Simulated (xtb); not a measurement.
# Run report: HfCl4, energy and gradient calculation

The run: energy and gradient calculation of HfCl4. Method and program: GFN0-xTB (xtb 6.7.1).

A bond length was changed on purpose from its optimised value.

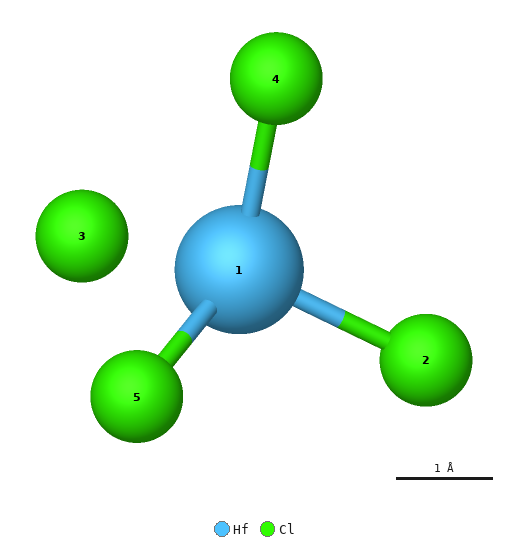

The input geometry (ball-and-stick view, seen at a tilt; atoms are numbered from 1 in the order of the input). Sticks mark near contacts. Bond lengths as drawn: Cl–Hf 2.24 Å.

## Input (input.xyz)
```
5

Hf    -0.63372    -0.00138     0.22523
Cl    -0.62440    -0.01812     2.46891
Cl     2.11361     0.00843    -0.75566
Cl    -1.70001     1.83318    -0.50449
Cl    -1.69139    -1.83116    -0.52859
```

Hardware: 1 thread of Intel Xeon @ 2.50GHz (Skylake/Cascade Lake), 176 GiB of memory available, shared host.

Launched with:
```bash
xtb input.xyz --gfn 0 --json --grad --parallel 1 | tee out.txt
```

## Log
```
* xtb version 6.7.1
   ID    Z sym.   atoms
    1   72 Hf     1
    2   17 Cl     2-5

           -------------------------------------------------
          |                Calculation Setup                |
           -------------------------------------------------

          program call               : xtb input.xyz --gfn 0 --json --grad --parallel 1
          coordinate file            : input.xyz
          omp threads                :                     1

           -------------------------------------------------
          |                 G F N 0 - x T B                 |
           -------------------------------------------------

      * Hamiltonian:
        H0-scaling (s, p, d)           2.000000    2.486800    2.270000
        zeta-weighting                 1.000000
      * Dispersion:
        s8                             2.850000
        a1                             0.800000
        a2                             4.600000
        s9                             0.000000
      * Repulsion:
        kExp                           1.500000
        rExp                           1.000000
      * Coulomb:
        alpha                          0.000000
        third order                    atomic
        anisotropic                    false
      * Polar bond correction:
        rad-shift                      0.053700
        strength                      -0.012900
        en-exp                         3.484700
        en-scale                       0.509700

          ...................................................
          :                      SETUP                      :
          :.................................................:
          :  # basis functions                  50          :
          :  # atomic orbitals                  45          :
          :  # shells                           15          :
          :  # electrons                        32          :
          :  electronic temp.          300.0000000     K    :
          :  accuracy                    1.0000000          :
          :  -> integral cutoff          0.2500000E+02      :
          :  -> integral neglect         0.1000000E-07      :
          ...................................................
  Checking positiv definite overlap ...  done.

         #    Occupation            Energy/Eh            Energy/eV
      -------------------------------------------------------------
         1        2.0000           -1.0008008             -27.2332
       ...           ...                  ...                  ...
        10        2.0000           -0.4514800             -12.2854
        11        2.0000           -0.4507138             -12.2645
        12        2.0000           -0.4500051             -12.2453
        13        2.0000           -0.4500020             -12.2452
        14        2.0000           -0.4488630             -12.2142
        15        2.0000           -0.4488499             -12.2138
        16        2.0000           -0.4476763             -12.1819 (HOMO)
        17                         -0.2866260              -7.7995 (LUMO)
        18                         -0.2865986              -7.7987
        19                         -0.2816780              -7.6648
        20                         -0.2393183              -6.5122
        21                         -0.2392260              -6.5097
       ...                                ...                  ...
        45                          0.6618829              18.0108
      -------------------------------------------------------------
                  HL-Gap            0.1610503 Eh            4.3824 eV
             Fermi-level            0.0000000 Eh            0.0000 eV

 EHT (total)                   0 d,  0 h,  0 min,  0.005 sec
 EHT setup                      ...        0 min,  0.000 sec (  1.636%)
 Coordination number            ...        0 min,  0.000 sec (  0.491%)
 EEQ model density              ...        0 min,  0.000 sec (  0.492%)
 D4 Dispersion                  ...        0 min,  0.000 sec (  1.555%)
 Integral evaluation            ...        0 min,  0.001 sec ( 32.831%)
 Cholesky factorization         ...        0 min,  0.000 sec (  1.517%)
 Zeroth order Hamiltonian       ...        0 min,  0.001 sec ( 11.045%)
 Gradient calculation           ...        0 min,  0.002 sec ( 48.029%)

         :::::::::::::::::::::::::::::::::::::::::::::::::::::
         ::                     SUMMARY                     ::
         :::::::::::::::::::::::::::::::::::::::::::::::::::::
         :: total energy             -18.948272066478 Eh    ::
         :: gradient norm              0.021901051215 Eh/a0 ::
         :: HOMO-LUMO gap              4.382401415970 eV    ::
         ::.................................................::
         :: H0 energy                -18.813079493383 Eh    ::
         :: repulsion energy           0.024875009771 Eh    ::
         :: electrostat energy        -0.158184788490 Eh    ::
         :: -> Gsolv                   0.000000000000 Eh    ::
         ::    -> Gsasa                0.000000000000 Eh    ::
         ::    -> Gshift               0.000000000000 Eh    ::
         :: dispersion energy         -0.001882794377 Eh    ::
         :: short-range corr.          0.000000000000 Eh    ::
         :: add. restraining           0.000000000000 Eh    ::
         :: total charge              -0.000000000000 e     ::
         :::::::::::::::::::::::::::::::::::::::::::::::::::::

           -------------------------------------------------
          |                Property Printout                |
           -------------------------------------------------

    * Orbital Energies and Occupations

         #    Occupation            Energy/Eh            Energy/eV
      -------------------------------------------------------------
         1        2.0000           -1.0008008             -27.2332
       ...           ...                  ...                  ...
         4        2.0000           -0.9784312             -26.6245
         5        2.0000           -0.4821903             -13.1211
         6        2.0000           -0.4572250             -12.4417
         7        2.0000           -0.4549292             -12.3793
         8        2.0000           -0.4549197             -12.3790
         9        2.0000           -0.4514811             -12.2854
        10        2.0000           -0.4514800             -12.2854
        11        2.0000           -0.4507138             -12.2645
        12        2.0000           -0.4500051             -12.2453
        13        2.0000           -0.4500020             -12.2452
        14        2.0000           -0.4488630             -12.2142
        15        2.0000           -0.4488499             -12.2138
        16        2.0000           -0.4476763             -12.1819 (HOMO)
        17                         -0.2866260              -7.7995 (LUMO)
        18                         -0.2865986              -7.7987
        19                         -0.2816780              -7.6648
        20                         -0.2393183              -6.5122
        21                         -0.2392260              -6.5097
        22                         -0.0669693              -1.8223
        23                         -0.0651415              -1.7726
        24                         -0.0651415              -1.7726
        25                         -0.0650659              -1.7705
        26                         -0.0650657              -1.7705
        27                         -0.0650105              -1.7690
       ...                                ...                  ...
        45                          0.6618829              18.0108
      -------------------------------------------------------------
                  HL-Gap            0.1610503 Eh            4.3824 eV
             Fermi-level            0.0000000 Eh            0.0000 eV

     #   Z          covCN         q      C6AA      α(0)
     1  72 Hf       2.765     0.983   227.205    30.378
     2  17 Cl       0.731    -0.258   105.076    15.667
     3  17 Cl       0.571    -0.210   102.757    15.482
     4  17 Cl       0.731    -0.258   105.080    15.667
     5  17 Cl       0.731    -0.258   105.077    15.667

 Mol. C6AA /au·bohr⁶  :       3096.124453
 Mol. C8AA /au·bohr⁸  :     225577.328316
 Mol. α(0) /au        :         92.861337

Wiberg/Mayer (AO) data.
largest (>0.10) Wiberg bond orders for each atom

 ---------------------------------------------------------------------------
     #   Z sym  total        # sym  WBO       # sym  WBO       # sym  WBO
 ---------------------------------------------------------------------------
     1  72 Hf   2.220 --     2 Cl   0.632     5 Cl   0.632     4 Cl   0.632
                             3 Cl   0.326
     2  17 Cl   0.674 --     1 Hf   0.632
     3  17 Cl   0.355 --     1 Hf   0.326
     4  17 Cl   0.674 --     1 Hf   0.632
     5  17 Cl   0.674 --     1 Hf   0.632
 ---------------------------------------------------------------------------

Topologies differ in total number of bonds
Writing topology from bond orders to xtbtopo.mol

 dipole moment from electron density (au)
     X       Y       Z
  -1.4940   0.0010   0.5261  total (Debye):    4.026

           -------------------------------------------------
          | TOTAL ENERGY              -18.948272066478 Eh   |
          | GRADIENT NORM               0.021901051215 Eh/α |
          | HOMO-LUMO GAP               4.382401415970 eV   |
           -------------------------------------------------

------------------------------------------------------------------------
------------------------------------------------------------------------
 total:
 *  cpu-time:     0 d,  0 h,  0 min,  0.018 sec
 * ratio c/w:     0.999 speedup
 SCF:
 *  cpu-time:     0 d,  0 h,  0 min,  0.005 sec
 * ratio c/w:     1.000 speedup
```

## Standard error
```
normal termination of xtb
```

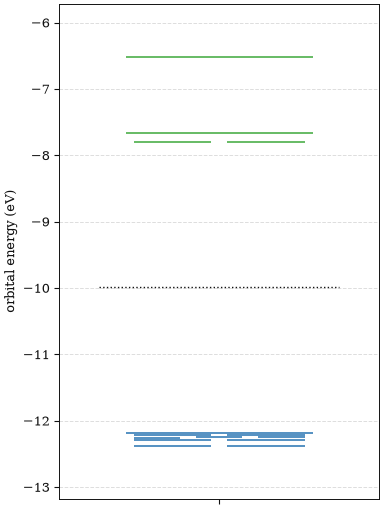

Orbital energies near the frontier; the dotted line parts filled from empty levels, and levels within 0.02 eV of each other stand side by side. Highest filled −12.18 eV, lowest empty −7.80 eV, 4.38 eV apart.

## Summary

| quantity | value |
| --- | --- |
| outcome | converged |
| electrons treated | 32 |
| total energy | −18.948272 hartree |
| dispersion energy | −0.001883 hartree |
| basis functions | 50 |
| largest force | 0.820 eV/Å |
| HOMO | −12.18 eV |
| LUMO | −7.80 eV |
| dipole moment | 4.03 D |
| peak memory | 0.07 GiB |
